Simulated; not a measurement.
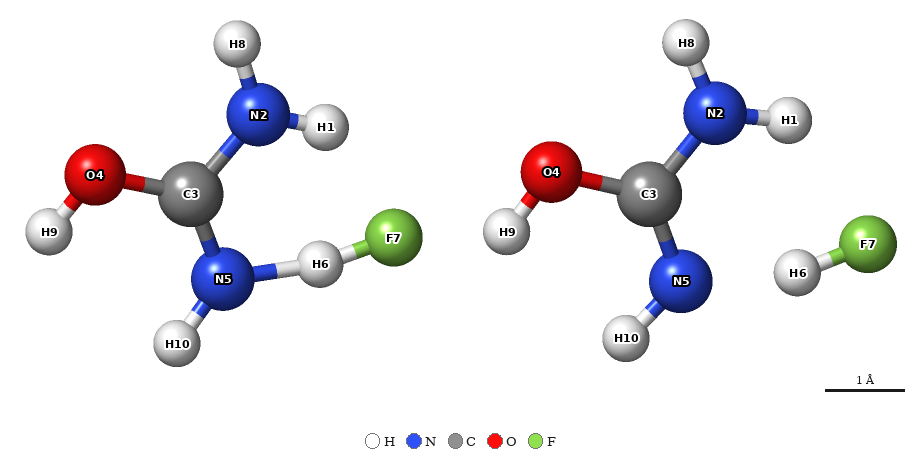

Two geometries of CH5FN2O (started from a transition state, displaced along its imaginary mode), drawn at one scale. One is the start of a relaxation, the other its converged end. Style: ball-and-stick. Shown at a tilt.

Computed with RKS PBE0-D4/def2-TZVP. (force threshold 0.005 eV/Å; at most 200 steps)

Which geometry has the lower energy?

Answer. The right one is the relaxed one. After 17 accepted moves (19 points after the start) the energy has fallen by 12.0 kcal/mol. Largest force component: 4.9 eV/Å at the start, 0.0034 eV/Å at the end. The line search rejected the trial steps at points 5, 17 of the run, counted from 0. The largest move after the best rigid fit is that of H6, 0.26 Å. Largest moves by element: H 0.26 Å, F 0.24 Å, N 0.10 Å, O 0.07 Å, C 0.04 Å. Among the contacts that change: N5–H6 1.276 → 1.548 Å, H1–N2 0.920 → 1.010 Å, H6–F7 1.007 → 0.985 Å, C3–O4 1.333 → 1.346 Å. Among the angles between lasting bonds that change: C3–N2–H8 123.0° → 119.5°, N2–C3–N5 118.4° → 121.7°, C3–N5–H10 118.3° → 115.4°.

Run time: the PBE0-D4/def2-TZVP run behind this (10 atoms in its input) took 36 s of wall time on 4 threads (processor not recorded). The program was a development build.
